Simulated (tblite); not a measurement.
Geometry relaxation of C5H9NOSi (part 1 of 4)

The run: geometry relaxation of C5H9NOSi. Method and program: GFN2-xTB geometry optimisation, gas phase (tblite 0.8.0).

It belongs to a series of runs on one base structure; here: constitutional isomer.

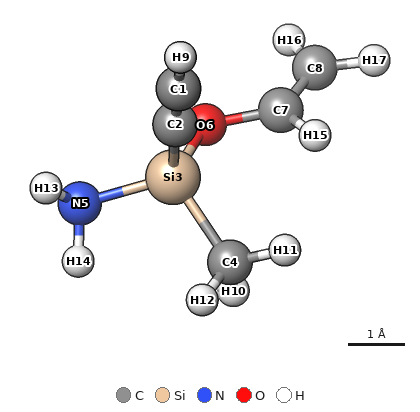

Figure 1. The starting structure (ball-and-stick view, seen at a tilt; atoms are numbered from 1 in the order of the input). Bond lengths as drawn: C–C 1.19 to 1.32 Å, C–H 1.06 to 1.11 Å, C–O 1.39 Å, C–Si 1.83 to 1.87 Å, H–N 1.04 to 1.05 Å, N–Si 1.78 Å and O–Si 1.74 Å.

## Input
```
{"job": {"kind": "relax", "xc": "GFN2-xTB", "basis": "xTB"}, "charge": 0, "multiplicity": 1}
C     -0.865900     2.938300    -0.039200
C     -0.805200     1.762700    -0.225600
Si    -0.648000    -0.037800    -0.489900
C     -1.246400    -0.981600     1.004100
N     -1.672100    -0.474500    -1.884700
O      1.005700    -0.473100    -0.812800
C      1.876600    -0.378700     0.270400
C      3.175400    -0.582400     0.208700
H     -0.942500     3.985200     0.119900
H     -1.051000    -2.054200     0.885200
H     -0.827600    -0.561400     1.943700
H     -2.341400    -0.854800     1.074900
H     -2.217400     0.346400    -2.219600
H     -2.379600    -1.174000    -1.547500
H      1.465100    -0.115300     1.256500
H      3.707800    -0.845600    -0.674000
H      3.759600    -0.487100     1.120000
```

The first line tells a small driver script what to run in tblite; the rest is the geometry in Å.

Hardware: 1 CPU thread, shared host.

Command:
```bash
OMP_NUM_THREADS=1 python <driver script> task.json out
```

## The program's output
```
step      E/eV     max force
  0    -651.23130    2.425
  1    -651.41582    2.246
  2    -651.38995    4.640
  3    -651.50649    0.572
  4    -651.51905    0.531
  5    -651.53464    0.331
  6    -651.55398    0.404
  7    -651.56297    0.358
  8    -651.58393    0.369
  9    -651.60244    0.387
 10    -651.62220    0.314
 11    -651.63787    0.303
 12    -651.65252    0.338
 13    -651.66509    0.335
 14    -651.67645    0.305
 15    -651.68690    0.260
 16    -651.69724    0.334
 17    -651.70892    0.372
 18    -651.72066    0.286
 19    -651.72902    0.237
 20    -651.73432    0.190
 21    -651.73843    0.141
 22    -651.74215    0.118
 23    -651.74564    0.163
 24    -651.74872    0.137
 25    -651.75071    0.105
 26    -651.75246    0.115
 27    -651.75445    0.123
 28    -651.75625    0.103
 29    -651.75755    0.079
 30    -651.75860    0.086
 31    -651.75987    0.104
 32    -651.76179    0.107
 33    -651.76422    0.115
 34    -651.76638    0.105
 35    -651.76789    0.088
 36    -651.76907    0.083
 37    -651.77028    0.078
 38    -651.77177    0.099
 39    -651.77345    0.099
 40    -651.77503    0.104
 41    -651.77655    0.119
 42    -651.77857    0.124
 43    -651.78155    0.135
 44    -651.78503    0.190
 45    -651.78808    0.114
 46    -651.79081    0.134
 47    -651.79377    0.119
 48    -651.79652    0.117
 49    -651.79903    0.135
 50    -651.80072    0.163
 51    -651.80304    0.095
 52    -651.80556    0.130
 53    -651.80641    0.129
 54    -651.80719    0.091
 55    -651.80782    0.084
 56    -651.80929    0.133
 57    -651.81115    0.194
 58    -651.81455    0.236
 59    -651.81748    0.172
 60    -651.81958    0.196
 61    -651.82153    0.305
 62    -651.82450    0.161
 63    -651.82949    0.077
 64    -651.83542    0.187
 65    -651.83768    0.289
 66    -651.84012    0.208
 67    -651.84336    0.108
 68    -651.84714    0.380
 69    -651.84988    0.297
 70    -651.85250    0.114
 71    -651.85374    0.113
 72    -651.85492    0.104
 73    -651.85643    0.139
 74    -651.85787    0.158
 75    -651.85922    0.175
 76    -651.86048    0.133
 77    -651.86149    0.118
 78    -651.86208    0.067
 79    -651.86249    0.099
 80    -651.86282    0.056
 81    -651.86325    0.052
 82    -651.86356    0.061
 83    -651.86394    0.054
 84    -651.86423    0.028
 85    -651.86455    0.030
 86    -651.86483    0.037
 87    -651.86497    0.034
 88    -651.86507    0.035
 89    -651.86518    0.036
 90    -651.86531    0.039
 91    -651.86544    0.043
 92    -651.86555    0.028
 93    -651.86564    0.018
 94    -651.86571    0.022
 95    -651.86579    0.023
 96    -651.86585    0.022
 97    -651.86590    0.016
 98    -651.86594    0.014
 99    -651.86599    0.017
100    -651.86604    0.017
101    -651.86607    0.015
102    -651.86609    0.012
103    -651.86610    0.009
```

## Trajectory as extended XYZ (Å, eV, eV/Å), 47 of the 104 frames kept, from step=0 to step=103
```
17
Properties=species:S:1:pos:R:3:forces:R:3 step=0 energy=-651.23130
C    -0.8659    2.9383   -0.0392   -0.1080   1.4580   0.2250
C    -0.8052    1.7627   -0.2256    0.1850  -0.3260  -0.0090
Si   -0.6480   -0.0378   -0.4899    1.1290  -1.0250  -1.8850
C    -1.2464   -0.9816    1.0041   -0.6580   0.0390   0.8840
N    -1.6721   -0.4745   -1.8847   -0.9090   0.2400   1.1710
O     1.0057   -0.4731   -0.8128   -0.8610   0.6840   1.7290
C     1.8766   -0.3787    0.2704   -0.8200   0.0310  -0.4780
C     3.1754   -0.5824    0.2087    0.3380   0.0110   0.4460
H    -0.9425    3.9852    0.1199    0.0190  -0.3220  -0.0530
H    -1.0510   -2.0542    0.8852    0.0820   0.4060   0.3840
H    -0.8276   -0.5614    1.9437   -0.2150  -0.6880  -0.5810
H    -2.3414   -0.8548    1.0749    0.4700  -0.1530   0.1190
H    -2.2174    0.3464   -2.2196    0.6840  -0.9680   0.1790
H    -2.3796   -1.1740   -1.5475    0.9100   0.8260  -0.7550
H     1.4651   -0.1153    1.2565   -0.1570  -0.0940  -0.6520
H     3.7078   -0.8456   -0.6740    0.0730  -0.0800  -0.3970
H     3.7596   -0.4871    1.1200   -0.1600  -0.0410  -0.3270
17
Properties=species:S:1:pos:R:3:forces:R:3 step=2 energy=-651.38995
C    -0.8668    2.9397   -0.0392   -0.2620   4.2420   0.6480
C    -0.7994    1.7875   -0.2207    0.4790  -4.5450  -0.8000
Si   -0.6117   -0.0736   -0.5492   -0.5850   0.7890   0.9170
C    -1.2653   -0.9791    1.0246    0.3680   0.0950  -0.9930
N    -1.6951   -0.4642   -1.8433    0.9750   0.2420   0.0420
O     0.9733   -0.4491   -0.7544    0.1290  -0.0370  -0.1820
C     1.8629   -0.3787    0.2587    0.4660   0.0600   0.5350
C     3.1736   -0.5819    0.2161   -0.2450  -0.1270  -0.6930
H    -0.9430    3.9871    0.1203    0.0040  -0.3060  -0.0190
H    -1.0481   -2.0391    0.9016    0.0230   0.0580   0.3440
H    -0.8339   -0.5863    1.9263    0.1570  -0.1240   0.3010
H    -2.3290   -0.8601    1.0806   -0.4540  -0.0050   0.1690
H    -2.1943    0.3147   -2.2154   -0.0680   0.3310  -0.3520
H    -2.3525   -1.1505   -1.5734   -0.5820  -0.7670   0.0150
H     1.4575   -0.1184    1.2327   -0.2130   0.0260  -0.0920
H     3.7091   -0.8478   -0.6865   -0.1810   0.0650   0.1220
H     3.7556   -0.4882    1.1114   -0.0100   0.0020   0.0360
17
Properties=species:S:1:pos:R:3:forces:R:3 step=4 energy=-651.51905
C    -0.8675    2.9520   -0.0376    0.0110  -0.1850  -0.0420
C    -0.7942    1.7654   -0.2256    0.1460   0.2790   0.0140
Si   -0.6208   -0.0616   -0.5302   -0.0190   0.1320   0.1830
C    -1.2595   -0.9763    1.0083   -0.0790   0.0670  -0.0300
N    -1.6816   -0.4632   -1.8441    0.0310  -0.0020   0.1350
O     0.9765   -0.4501   -0.7579   -0.1220   0.0960   0.1380
C     1.8642   -0.3767    0.2669    0.4980  -0.0600  -0.0150
C     3.1761   -0.5847    0.2061   -0.5270   0.0600  -0.0110
H    -0.9436    3.9897    0.1212   -0.0160  -0.0080   0.0150
H    -1.0475   -2.0389    0.9078    0.0400   0.0560   0.2330
H    -0.8315   -0.5889    1.9306    0.0070  -0.2270  -0.0670
H    -2.3362   -0.8603    1.0835   -0.0320  -0.0410   0.0930
H    -2.1947    0.3204   -2.2216    0.2110  -0.0810  -0.1410
H    -2.3600   -1.1617   -1.5742    0.0960  -0.0810  -0.2290
H     1.4535   -0.1176    1.2323   -0.2010   0.0540   0.0510
H     3.7057   -0.8468   -0.6852   -0.0130  -0.0340  -0.2240
H     3.7541   -0.4885    1.1099   -0.0310  -0.0250  -0.1040
17
Properties=species:S:1:pos:R:3:forces:R:3 step=7 energy=-651.56297
C    -0.8677    2.9567   -0.0388    0.0040   0.2400   0.0380
C    -0.7692    1.7769   -0.2284    0.0620   0.0090   0.0040
Si   -0.6246   -0.0450   -0.5076   -0.0870  -0.0820  -0.0160
C    -1.2706   -0.9715    1.0038   -0.0680  -0.1590   0.3140
N    -1.6703   -0.4601   -1.8197    0.0170  -0.0010  -0.0760
O     0.9635   -0.4347   -0.7326    0.0030  -0.0160  -0.1700
C     1.8666   -0.3726    0.2750   -0.2380   0.0510   0.0040
C     3.1657   -0.5887    0.1909    0.0490  -0.0050  -0.0330
H    -0.9464    3.9912    0.1239   -0.0190   0.0850   0.0140
H    -1.0420   -2.0298    0.9427   -0.0220  -0.1220  -0.0780
H    -0.8288   -0.6212    1.9261    0.0360   0.1150   0.1760
H    -2.3449   -0.8666    1.0992   -0.0620  -0.0120   0.0550
H    -2.1615    0.3088   -2.2462    0.1740  -0.0180  -0.1450
H    -2.3468   -1.1780   -1.6102    0.1260  -0.0770  -0.1060
H     1.4292   -0.1123    1.2304    0.0930   0.0240   0.1320
H     3.6940   -0.8482   -0.7084   -0.1510   0.0100  -0.0690
H     3.7468   -0.4929    1.0900    0.0830  -0.0410  -0.0440
17
Properties=species:S:1:pos:R:3:forces:R:3 step=9 energy=-651.60244
C    -0.8662    2.9784   -0.0376    0.0410  -0.0260   0.0150
C    -0.7320    1.8018   -0.2296   -0.1030  -0.0700   0.0500
Si   -0.6423   -0.0326   -0.4759   -0.0090  -0.1790  -0.0110
C    -1.2902   -0.9841    1.0349    0.1720   0.0350   0.0090
N    -1.6543   -0.4597   -1.8024    0.0750   0.0360  -0.1360
O     0.9482   -0.4193   -0.7257   -0.1000  -0.0170   0.0370
C     1.8512   -0.3630    0.2840   -0.1600   0.0140  -0.0690
C     3.1484   -0.5919    0.1707    0.0290   0.0290   0.0160
H    -0.9524    4.0067    0.1293   -0.0150   0.2760   0.0210
H    -1.0388   -2.0358    0.9747   -0.1230  -0.1870  -0.1860
H    -0.8212   -0.6445    1.9448   -0.0670   0.2340   0.3010
H    -2.3640   -0.8760    1.1261   -0.0070  -0.0580   0.1390
H    -2.0998    0.2944   -2.2960    0.1020  -0.0340  -0.1160
H    -2.3143   -1.2076   -1.6671    0.0990  -0.0170  -0.0340
H     1.4116   -0.1023    1.2466    0.2720  -0.0440  -0.0760
H     3.6603   -0.8488   -0.7463   -0.2840   0.0610   0.1240
H     3.7487   -0.5037    1.0596    0.0790  -0.0530  -0.0850
17
Properties=species:S:1:pos:R:3:forces:R:3 step=11 energy=-651.63787
C    -0.8617    3.0006   -0.0346    0.0530  -0.1150   0.0160
C    -0.7070    1.8227   -0.2256   -0.2790  -0.0430   0.1110
Si   -0.6615   -0.0317   -0.4487   -0.0140   0.0750   0.0290
C    -1.2988   -0.9974    1.0732    0.1640   0.1380  -0.1580
N    -1.6367   -0.4595   -1.7985    0.1300   0.0240  -0.0690
O     0.9281   -0.4081   -0.7213   -0.1030  -0.0400   0.2110
C     1.8315   -0.3543    0.2863    0.1090  -0.0340  -0.0300
C     3.1274   -0.5910    0.1556   -0.0370   0.0370   0.0270
H    -0.9585    4.0359    0.1348    0.0410  -0.0300  -0.0450
H    -1.0458   -2.0538    0.9888   -0.1500   0.0590  -0.0740
H    -0.8203   -0.6477    1.9832   -0.1960   0.0620   0.0750
H    -2.3788   -0.8890    1.1611    0.2010  -0.0880   0.1690
H    -2.0336    0.2788   -2.3515    0.0500  -0.0520  -0.0740
H    -2.2733   -1.2345   -1.7231    0.0630   0.0430  -0.0170
H     1.4160   -0.0954    1.2605    0.1730  -0.0410  -0.1430
H     3.6085   -0.8457   -0.7756   -0.2050   0.0350   0.0560
H     3.7577   -0.5178    1.0257    0.0000  -0.0290  -0.0840
17
Properties=species:S:1:pos:R:3:forces:R:3 step=13 energy=-651.66509
C    -0.8549    3.0127   -0.0301    0.0020   0.0000   0.0380
C    -0.7125    1.8316   -0.2141   -0.3100  -0.0460   0.1170
Si   -0.6762   -0.0276   -0.4309   -0.0490   0.1790   0.0080
C    -1.2939   -0.9990    1.0934   -0.0490   0.0700  -0.0260
N    -1.6161   -0.4587   -1.8030    0.0900  -0.0090  -0.0410
O     0.9073   -0.4046   -0.7057   -0.0070  -0.0600   0.1020
C     1.8215   -0.3503    0.2856    0.1220  -0.0300   0.0660
C     3.1128   -0.5879    0.1470    0.0060  -0.0110  -0.0500
H    -0.9592    4.0535    0.1348    0.0870  -0.2240  -0.0760
H    -1.0619   -2.0625    0.9901   -0.0150   0.2180   0.0320
H    -0.8342   -0.6426    2.0165   -0.1130  -0.0950  -0.1350
H    -2.3741   -0.9042    1.1975    0.1350  -0.0160   0.0810
H    -1.9836    0.2642   -2.3956    0.0550  -0.0540  -0.0220
H    -2.2383   -1.2483   -1.7623    0.0690   0.0760  -0.0020
H     1.4339   -0.0934    1.2623   -0.0450   0.0380   0.0980
H     3.5571   -0.8412   -0.7928    0.0210  -0.0490  -0.1990
H     3.7656   -0.5297    0.9974    0.0000   0.0120   0.0100
17
Properties=species:S:1:pos:R:3:forces:R:3 step=16 energy=-651.69724
C    -0.8481    3.0219   -0.0205   -0.0650  -0.0310   0.0250
C    -0.7582    1.8357   -0.1852   -0.1940  -0.0450   0.0710
Si   -0.6986   -0.0067   -0.4075    0.0070  -0.1790  -0.0570
C    -1.2970   -0.9888    1.1095   -0.1700  -0.0030   0.0630
N    -1.5777   -0.4572   -1.8112    0.0070  -0.0070  -0.0800
O     0.8802   -0.4043   -0.6689    0.0580   0.0160  -0.0040
C     1.8175   -0.3475    0.2975   -0.0380   0.0030   0.0990
C     3.1024   -0.5889    0.1235    0.0320  -0.0500  -0.0960
H    -0.9485    4.0562    0.1266    0.0730   0.1190  -0.0090
H    -1.0773   -2.0469    0.9993    0.1660  -0.0060  -0.0380
H    -0.8583   -0.6512    2.0414    0.1880   0.0310  -0.0020
H    -2.3644   -0.9218    1.2517   -0.3070   0.1160  -0.0630
H    -1.9121    0.2389   -2.4530    0.0850   0.0180   0.0170
H    -2.1859   -1.2570   -1.8114    0.0590   0.0120   0.0650
H     1.4463   -0.0854    1.2781   -0.0150   0.0330   0.1630
H     3.4982   -0.8424   -0.8403    0.0850  -0.0410  -0.0740
H     3.7744   -0.5425    0.9605    0.0300   0.0140  -0.0810
17
Properties=species:S:1:pos:R:3:forces:R:3 step=18 energy=-651.72066
C    -0.8492    3.0277   -0.0099   -0.0960  -0.1170   0.0020
C    -0.8151    1.8358   -0.1541   -0.0760   0.0070   0.0280
Si   -0.7176   -0.0021   -0.3924    0.0290  -0.1830   0.0490
C    -1.3178   -0.9810    1.1296   -0.0710  -0.0210  -0.0130
N    -1.5434   -0.4570   -1.8233   -0.0110  -0.0220  -0.0940
O     0.8636   -0.4025   -0.6382    0.0100   0.0930   0.0910
C     1.8144   -0.3453    0.3174    0.0050   0.0020  -0.0060
C     3.0944   -0.5944    0.0951   -0.0680  -0.0120   0.0170
H    -0.9317    4.0645    0.1182    0.0630   0.1760   0.0190
H    -1.0738   -2.0309    1.0061    0.0670  -0.0960  -0.0450
H    -0.8611   -0.6586    2.0575    0.1670   0.1210   0.0140
H    -2.3837   -0.9254    1.2904   -0.2550   0.0930  -0.0910
H    -1.8444    0.2202   -2.4998    0.0840   0.0620   0.0400
H    -2.1377   -1.2642   -1.8470   -0.0060  -0.0640   0.0640
H     1.4525   -0.0749    1.3080    0.1530  -0.0590  -0.0830
H     3.4596   -0.8483   -0.8896   -0.0300   0.0270   0.2240
H     3.7840   -0.5515    0.9221    0.0370  -0.0090  -0.2170
17
Properties=species:S:1:pos:R:3:forces:R:3 step=20 energy=-651.73432
C    -0.8566    3.0288   -0.0021   -0.1100   0.0120   0.0060
C    -0.8587    1.8337   -0.1323    0.0170  -0.0310  -0.0120
Si   -0.7292   -0.0090   -0.3827   -0.0490   0.0730   0.0970
C    -1.3364   -0.9791    1.1451    0.0140  -0.0280  -0.0380
N    -1.5199   -0.4595   -1.8350   -0.0600  -0.0490  -0.1030
O     0.8549   -0.3973   -0.6167   -0.0690   0.0990   0.0820
C     1.8126   -0.3441    0.3294    0.0340   0.0100  -0.0580
C     3.0862   -0.5984    0.0796   -0.0460   0.0070   0.0650
H    -0.9163    4.0755    0.1129    0.0550  -0.0820   0.0050
H    -1.0680   -2.0252    1.0056   -0.0980  -0.0120   0.0450
H    -0.8539   -0.6544    2.0662   -0.0260   0.0620  -0.1210
H    -2.4089   -0.9214    1.3077    0.0560   0.0150  -0.0700
H    -1.7996    0.2148   -2.5274    0.0910  -0.0400   0.1440
H    -2.1093   -1.2723   -1.8636    0.0080   0.0240   0.0120
H     1.4665   -0.0715    1.3252    0.1480  -0.0660  -0.0990
H     3.4357   -0.8513   -0.9093   -0.0540   0.0160   0.1620
H     3.7940   -0.5571    0.8874    0.0890  -0.0090  -0.1190
```

The GFN2-xTB geometry optimisation behind this (17 atoms in its input) took 1.3 s of wall time on one thread of Arm Neoverse N1, with a peak memory of 0.18 GiB. The machine was shared, so the time is rough.
